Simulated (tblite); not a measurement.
## Run report: C$_{4}$H$_{10}$BFSi, saddle-point search

System: C$_{4}$H$_{10}$BFSi.
Method: GFN2-xTB saddle search (eigenvector following) and harmonic vibrations, gas phase (tblite 0.8.0).

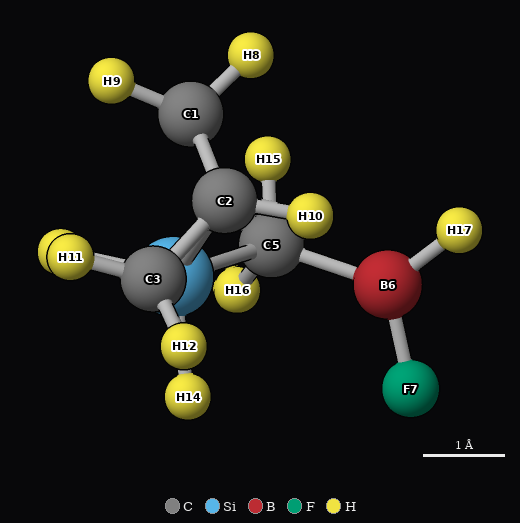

Figure 1. The input geometry (ball-and-stick view, seen at a tilt; atoms are numbered from 1 in the order of the input).

### The input
```
{"job": {"xc": "GFN2-xTB", "basis": "xTB", "kind": "saddle"}, "charge": 0, "multiplicity": 1}
C     -1.672663     0.456760     0.295509
C     -1.121424    -0.755157     0.762608
C     -1.125667    -1.914723    -0.003040
Si     0.089927    -0.253446    -0.866786
C      1.163801     1.305422    -0.465120
B      2.091116     1.062841     0.752200
F      3.206657     0.369251     0.579617
H     -1.655679     1.304047     0.962992
H     -2.555233     0.392996    -0.323019
H     -0.489873    -0.722334     1.640279
H     -1.937728    -2.091666    -0.686146
H     -0.634231    -2.796184     0.370824
H     -0.700302    -0.145869    -2.080300
H      1.190919    -1.240602    -1.083111
H      0.520168     2.171132    -0.342005
H      1.750674     1.443798    -1.369602
H      1.879540     1.413734     1.855100
```

The first line tells a small driver script what to run in tblite; the rest is the geometry in Å.

Machine: 1 CPU thread, shared host.

Launched with:
```bash
OMP_NUM_THREADS=1 python <driver script> task.json out
```

### Output
```
step      E/eV     max force
  0    -579.75359   0.1165
  1    -579.75860   0.0377
  2    -579.76253   0.1028
  3    -579.76048   0.0195
  4    -579.76265   0.0365
  5    -579.76440   0.0516
  6    -579.76604   0.0239
  7    -579.76744   0.0613
  8    -579.76677   0.0090
  9    -579.76753   0.0212
 10    -579.76802   0.0230
 11    -579.76825   0.0122
 12    -579.76826   0.0022
lowest wavenumbers (cm-1): -384.3 45.0 59.2 103.3 175.3 238.0
```

### Trajectory as extended XYZ (Å, eV, eV/Å), 12 frames, from step=0 to step=12
```
17
Properties=species:S:1:pos:R:3:forces:R:3 step=0 energy=-579.75359
C    -1.6727    0.4568    0.2955    0.0750  -0.0390  -0.0370
C    -1.1214   -0.7552    0.7626    0.0220   0.0080   0.0000
C    -1.1257   -1.9147   -0.0030   -0.0490  -0.0430   0.0480
Si    0.0899   -0.2534   -0.8668   -0.0180   0.1130   0.0220
C     1.1638    1.3054   -0.4651   -0.0150  -0.0020  -0.0190
B     2.0911    1.0628    0.7522   -0.0090   0.0060  -0.0010
F     3.2067    0.3693    0.5796   -0.0010  -0.0180   0.0150
H    -1.6557    1.3040    0.9630    0.0050  -0.0190  -0.0180
H    -2.5552    0.3930   -0.3230    0.0090   0.0220   0.0220
H    -0.4899   -0.7223    1.6403    0.0020  -0.0130   0.0060
H    -1.9377   -2.0917   -0.6861    0.0220  -0.0100   0.0110
H    -0.6342   -2.7962    0.3708   -0.0230   0.0150  -0.0160
H    -0.7003   -0.1459   -2.0803   -0.0010  -0.0200  -0.0170
H     1.1909   -1.2406   -1.0831    0.0100   0.0000  -0.0130
H     0.5202    2.1711   -0.3420   -0.0050   0.0110  -0.0190
H     1.7507    1.4438   -1.3696   -0.0090   0.0010  -0.0060
H     1.8795    1.4137    1.8551   -0.0150  -0.0120   0.0210
17
Properties=species:S:1:pos:R:3:forces:R:3 step=1 energy=-579.75860
C    -1.6561    0.4644    0.3056    0.0280  -0.0150  -0.0100
C    -1.0911   -0.7403    0.7682    0.0100   0.0060   0.0000
C    -1.1008   -1.9042    0.0059   -0.0210  -0.0160   0.0110
Si    0.0860   -0.2512   -0.8924   -0.0070   0.0370   0.0020
C     1.1626    1.3031   -0.4834    0.0120  -0.0030   0.0040
B     2.0434    1.0415    0.7657   -0.0060   0.0010  -0.0040
F     3.1588    0.3383    0.6296   -0.0260   0.0050   0.0120
H    -1.6270    1.3165    0.9660    0.0040  -0.0090  -0.0080
H    -2.5498    0.3977   -0.2962    0.0090   0.0090   0.0140
H    -0.4439   -0.7021    1.6345    0.0000  -0.0050  -0.0040
H    -1.9258   -2.0915   -0.6587    0.0150  -0.0020   0.0110
H    -0.6014   -2.7817    0.3776   -0.0070   0.0060  -0.0080
H    -0.7284   -0.1410   -2.0900    0.0000  -0.0070  -0.0010
H     1.1877   -1.2314   -1.1457   -0.0040   0.0040  -0.0070
H     0.5223    2.1743   -0.3811    0.0060  -0.0010  -0.0110
H     1.7749    1.4334   -1.3723   -0.0070  -0.0030   0.0110
H     1.7884    1.3741    1.8667   -0.0080  -0.0080  -0.0150
17
Properties=species:S:1:pos:R:3:forces:R:3 step=2 energy=-579.76253
C    -1.6373    0.4697    0.3174    0.0020  -0.0090  -0.0050
C    -1.0574   -0.7303    0.7732    0.0100   0.0060  -0.0010
C    -1.0768   -1.8969    0.0148   -0.0080  -0.0080  -0.0050
Si    0.0764   -0.2433   -0.9209   -0.0020   0.0000  -0.0080
C     1.1662    1.2982   -0.5028    0.0520   0.0020   0.0180
B     1.9918    1.0248    0.7836    0.0210  -0.0160  -0.0300
F     3.0987    0.2972    0.6981   -0.0890   0.0510   0.0060
H    -1.5966    1.3243    0.9739    0.0020  -0.0050  -0.0040
H    -2.5457    0.3975   -0.2620    0.0210   0.0040   0.0190
H    -0.3901   -0.6859    1.6243   -0.0100  -0.0030  -0.0180
H    -1.9153   -2.0929   -0.6305    0.0180   0.0030   0.0150
H    -0.5634   -2.7698    0.3783   -0.0060   0.0060  -0.0090
H    -0.7654   -0.1261   -2.0995    0.0070  -0.0040   0.0140
H     1.1725   -1.2208   -1.2182   -0.0180   0.0100   0.0010
H     0.5358    2.1806   -0.4309    0.0280  -0.0240  -0.0030
H     1.8114    1.4104   -1.3719   -0.0270  -0.0050   0.0450
H     1.6952    1.3633    1.8732    0.0010  -0.0070  -0.0360
17
Properties=species:S:1:pos:R:3:forces:R:3 step=3 energy=-579.76048
C    -1.6478    0.4672    0.3111    0.0100  -0.0050  -0.0010
C    -1.0777   -0.7353    0.7703    0.0050   0.0020   0.0000
C    -1.0906   -1.9002    0.0084   -0.0060  -0.0050   0.0020
Si    0.0840   -0.2502   -0.9030   -0.0030   0.0100  -0.0020
C     1.1627    1.3015   -0.4910    0.0080  -0.0010   0.0010
B     2.0218    1.0343    0.7715   -0.0040   0.0000  -0.0020
F     3.1342    0.3235    0.6535   -0.0170   0.0030   0.0090
H    -1.6128    1.3208    0.9689    0.0040  -0.0030  -0.0010
H    -2.5463    0.4004   -0.2830    0.0040   0.0030   0.0080
H    -0.4236   -0.6958    1.6311    0.0030  -0.0020  -0.0030
H    -1.9213   -2.0912   -0.6478    0.0050   0.0000   0.0060
H    -0.5877   -2.7764    0.3779   -0.0010   0.0020  -0.0040
H    -0.7410   -0.1384   -2.0930   -0.0020  -0.0010   0.0010
H     1.1848   -1.2276   -1.1719   -0.0030   0.0020  -0.0060
H     0.5250    2.1758   -0.3994    0.0050  -0.0010  -0.0080
H     1.7867    1.4267   -1.3721   -0.0010  -0.0030   0.0060
H     1.7495    1.3650    1.8685   -0.0080  -0.0010  -0.0080
17
Properties=species:S:1:pos:R:3:forces:R:3 step=4 energy=-579.76265
C    -1.6379    0.4697    0.3172    0.0020  -0.0030   0.0000
C    -1.0596   -0.7306    0.7726    0.0050   0.0010   0.0000
C    -1.0778   -1.8968    0.0131   -0.0020  -0.0030  -0.0020
Si    0.0779   -0.2450   -0.9183   -0.0010   0.0000  -0.0030
C     1.1656    1.2985   -0.5010    0.0160   0.0010   0.0030
B     1.9942    1.0260    0.7812    0.0050  -0.0050  -0.0070
F     3.1002    0.3003    0.6914   -0.0320   0.0160   0.0070
H    -1.5972    1.3243    0.9733    0.0040  -0.0020   0.0010
H    -2.5445    0.3990   -0.2643    0.0070   0.0020   0.0090
H    -0.3944   -0.6874    1.6248    0.0000  -0.0020  -0.0060
H    -1.9155   -2.0925   -0.6326    0.0040   0.0010   0.0050
H    -0.5663   -2.7702    0.3775   -0.0020   0.0020  -0.0040
H    -0.7619   -0.1290   -2.0976    0.0000   0.0000   0.0040
H     1.1744   -1.2216   -1.2113   -0.0060   0.0030  -0.0020
H     0.5346    2.1794   -0.4262    0.0100  -0.0070  -0.0050
H     1.8076    1.4127   -1.3708   -0.0060  -0.0040   0.0130
H     1.7005    1.3633    1.8709   -0.0040   0.0000  -0.0120
17
Properties=species:S:1:pos:R:3:forces:R:3 step=5 energy=-579.76440
C    -1.6262    0.4710    0.3261   -0.0010  -0.0020   0.0010
C    -1.0422   -0.7294    0.7743    0.0040   0.0010   0.0000
C    -1.0683   -1.8950    0.0143   -0.0010  -0.0020  -0.0030
Si    0.0725   -0.2412   -0.9315   -0.0010  -0.0030  -0.0040
C     1.1694    1.2946   -0.5116    0.0190   0.0050   0.0020
B     1.9670    1.0234    0.7906    0.0140  -0.0080  -0.0090
F     3.0656    0.2829    0.7319   -0.0440   0.0260   0.0070
H    -1.5776    1.3251    0.9824    0.0030  -0.0020   0.0010
H    -2.5409    0.4000   -0.2426    0.0080   0.0010   0.0080
H    -0.3657   -0.6860    1.6177   -0.0020  -0.0030  -0.0070
H    -1.9137   -2.0917   -0.6211    0.0030   0.0020   0.0040
H    -0.5503   -2.7676    0.3711   -0.0030   0.0010  -0.0050
H    -0.7815   -0.1194   -2.1001    0.0020   0.0000   0.0060
H     1.1637   -1.2179   -1.2455   -0.0050   0.0030  -0.0010
H     0.5456    2.1824   -0.4570    0.0150  -0.0140  -0.0040
H     1.8296    1.3948   -1.3697   -0.0110  -0.0040   0.0200
H     1.6529    1.3739    1.8708    0.0010  -0.0020  -0.0170
17
Properties=species:S:1:pos:R:3:forces:R:3 step=6 energy=-579.76604
C    -1.6118    0.4697    0.3414    0.0010  -0.0020   0.0030
C    -1.0285   -0.7360    0.7747    0.0010   0.0000  -0.0010
C    -1.0683   -1.8966    0.0068   -0.0010   0.0010   0.0000
Si    0.0709   -0.2423   -0.9384   -0.0010  -0.0010  -0.0020
C     1.1739    1.2907   -0.5235    0.0060   0.0040   0.0010
B     1.9442    1.0344    0.7975    0.0050  -0.0030  -0.0020
F     3.0356    0.2825    0.7725   -0.0200   0.0120   0.0050
H    -1.5498    1.3201    1.0014    0.0030  -0.0030   0.0000
H    -2.5330    0.4074   -0.2175    0.0040   0.0010   0.0050
H    -0.3424   -0.7015    1.6106    0.0000  -0.0020  -0.0040
H    -1.9223   -2.0853   -0.6193    0.0020   0.0010   0.0020
H    -0.5513   -2.7742    0.3527   -0.0020   0.0010  -0.0030
H    -0.7939   -0.1126   -2.0976    0.0000   0.0010   0.0020
H     1.1576   -1.2200   -1.2624   -0.0010   0.0000  -0.0010
H     0.5559    2.1834   -0.4931    0.0070  -0.0080  -0.0040
H     1.8499    1.3738   -1.3706   -0.0040  -0.0020   0.0080
H     1.6133    1.4066    1.8650   -0.0010   0.0000  -0.0100
17
Properties=species:S:1:pos:R:3:forces:R:3 step=7 energy=-579.76744
C    -1.5911    0.4674    0.3640    0.0000  -0.0060   0.0080
C    -1.0117   -0.7477    0.7751   -0.0010   0.0000  -0.0070
C    -1.0724   -1.8997   -0.0060   -0.0040   0.0080   0.0030
Si    0.0706   -0.2463   -0.9456   -0.0020  -0.0020  -0.0030
C     1.1799    1.2853   -0.5403    0.0170   0.0130   0.0090
B     1.9154    1.0536    0.8060    0.0180  -0.0110  -0.0070
F     3.0018    0.2927    0.8267   -0.0510   0.0340   0.0020
H    -1.5085    1.3115    1.0301    0.0000  -0.0110  -0.0080
H    -2.5207    0.4203   -0.1826    0.0110   0.0000   0.0090
H    -0.3129   -0.7285    1.6012   -0.0070  -0.0010  -0.0110
H    -1.9387   -2.0739   -0.6200    0.0100   0.0020   0.0090
H    -0.5601   -2.7863    0.3243   -0.0060   0.0080  -0.0040
H    -0.8075   -0.1050   -2.0934    0.0020   0.0000   0.0050
H     1.1521   -1.2257   -1.2791   -0.0010   0.0010  -0.0010
H     0.5674    2.1833   -0.5437    0.0210  -0.0250  -0.0010
H     1.8765    1.3454   -1.3732   -0.0170   0.0000   0.0260
H     1.5601    1.4536    1.8564    0.0090  -0.0100  -0.0280
17
Properties=species:S:1:pos:R:3:forces:R:3 step=8 energy=-579.76677
C    -1.6036    0.4685    0.3505    0.0010  -0.0010   0.0020
C    -1.0220   -0.7410    0.7748    0.0010  -0.0010  -0.0010
C    -1.0702   -1.8979    0.0015   -0.0010   0.0010   0.0000
Si    0.0709   -0.2440   -0.9410    0.0000   0.0000  -0.0010
C     1.1764    1.2884   -0.5300    0.0020   0.0010   0.0000
B     1.9330    1.0426    0.8006    0.0000   0.0000   0.0000
F     3.0218    0.2871    0.7941   -0.0070   0.0040   0.0040
H    -1.5333    1.3162    1.0129    0.0030  -0.0020   0.0010
H    -2.5280    0.4125   -0.2035    0.0020   0.0010   0.0030
H    -0.3311   -0.7128    1.6067    0.0010  -0.0020  -0.0020
H    -1.9290   -2.0806   -0.6198    0.0000   0.0010   0.0010
H    -0.5554   -2.7791    0.3411   -0.0010   0.0000  -0.0020
H    -0.7991   -0.1095   -2.0957   -0.0010   0.0010   0.0010
H     1.1554   -1.2224   -1.2686   -0.0010   0.0000  -0.0010
H     0.5608    2.1830   -0.5131    0.0030  -0.0020  -0.0030
H     1.8603    1.3623   -1.3712    0.0000  -0.0020   0.0020
H     1.5930    1.4265    1.8608   -0.0030   0.0020  -0.0030
17
Properties=species:S:1:pos:R:3:forces:R:3 step=9 energy=-579.76753
C    -1.5920    0.4672    0.3629    0.0010  -0.0020   0.0030
C    -1.0124   -0.7473    0.7749    0.0000   0.0000  -0.0020
C    -1.0723   -1.8994   -0.0054   -0.0010   0.0020   0.0010
Si    0.0704   -0.2459   -0.9453   -0.0010  -0.0010  -0.0010
C     1.1799    1.2852   -0.5391    0.0060   0.0040   0.0020
B     1.9166    1.0531    0.8054    0.0050  -0.0030  -0.0020
F     3.0022    0.2926    0.8246   -0.0180   0.0110   0.0020
H    -1.5104    1.3114    1.0286    0.0010  -0.0040  -0.0010
H    -2.5211    0.4193   -0.1839    0.0040   0.0000   0.0040
H    -0.3143   -0.7274    1.6013   -0.0010  -0.0010  -0.0040
H    -1.9379   -2.0743   -0.6197    0.0030   0.0010   0.0030
H    -0.5598   -2.7855    0.3255   -0.0020   0.0020  -0.0020
H    -0.8071   -0.1048   -2.0934    0.0000   0.0000   0.0020
H     1.1519   -1.2254   -1.2789   -0.0010   0.0000  -0.0010
H     0.5678    2.1827   -0.5412    0.0070  -0.0080  -0.0020
H     1.8754    1.3463   -1.3720   -0.0050  -0.0010   0.0080
H     1.5630    1.4525    1.8557    0.0010  -0.0020  -0.0090
17
Properties=species:S:1:pos:R:3:forces:R:3 step=10 energy=-579.76802
C    -1.5802    0.4657    0.3750    0.0000  -0.0020   0.0030
C    -1.0026   -0.7534    0.7750    0.0000   0.0000  -0.0020
C    -1.0742   -1.9008   -0.0119   -0.0010   0.0030   0.0010
Si    0.0698   -0.2477   -0.9499   -0.0010  -0.0010  -0.0010
C     1.1834    1.2817   -0.5477    0.0070   0.0050   0.0030
B     1.8999    1.0634    0.8101    0.0070  -0.0040  -0.0030
F     2.9817    0.2985    0.8551   -0.0190   0.0130   0.0010
H    -1.4874    1.3064    1.0436    0.0000  -0.0040  -0.0020
H    -2.5140    0.4256   -0.1643    0.0040   0.0000   0.0030
H    -0.2974   -0.7416    1.5954   -0.0020  -0.0010  -0.0040
H    -1.9464   -2.0681   -0.6191    0.0040   0.0010   0.0030
H    -0.5640   -2.7915    0.3103   -0.0020   0.0030  -0.0020
H    -0.8154   -0.0999   -2.0911    0.0010   0.0000   0.0020
H     1.1478   -1.2284   -1.2901   -0.0010   0.0000  -0.0010
H     0.5754    2.1818   -0.5687    0.0080  -0.0090  -0.0010
H     1.8906    1.3302   -1.3718   -0.0060   0.0000   0.0100
H     1.5329    1.4781    1.8499    0.0030  -0.0030  -0.0110
17
Properties=species:S:1:pos:R:3:forces:R:3 step=12 energy=-579.76826
C    -1.5673    0.4636    0.3884    0.0000   0.0000   0.0000
C    -0.9914   -0.7602    0.7749    0.0000   0.0000   0.0000
C    -1.0758   -1.9023   -0.0187    0.0000   0.0000   0.0000
Si    0.0684   -0.2491   -0.9553    0.0000   0.0000   0.0000
C     1.1879    1.2772   -0.5567    0.0010   0.0000   0.0000
B     1.8811    1.0751    0.8154    0.0010   0.0000   0.0000
F     2.9559    0.3035    0.8903   -0.0020   0.0010   0.0000
H    -1.4626    1.3004    1.0599    0.0000   0.0000   0.0000
H    -2.5063    0.4314   -0.1420    0.0000   0.0000   0.0000
H    -0.2782   -0.7568    1.5883    0.0000   0.0000   0.0000
H    -1.9551   -2.0616   -0.6177    0.0000   0.0000   0.0000
H    -0.5675   -2.7975    0.2934    0.0000   0.0000   0.0000
H    -0.8256   -0.0931   -2.0882    0.0000   0.0000   0.0000
H     1.1418   -1.2312   -1.3050    0.0000   0.0000   0.0000
H     0.5860    2.1804   -0.5992    0.0010  -0.0010   0.0000
H     1.9081    1.3110   -1.3698   -0.0010   0.0000   0.0010
H     1.5006    1.5091    1.8419    0.0000   0.0000  -0.0010
```

### Results in brief

| quantity | value |
| --- | --- |
| outcome | converged |
| total energy | −579.7683 eV |
| point group | C1 |
| wall time | 6.6 s |
| peak memory | 0.2 GiB |

Hardware used: one thread of Arm Neoverse V1. The machine was shared with other jobs.
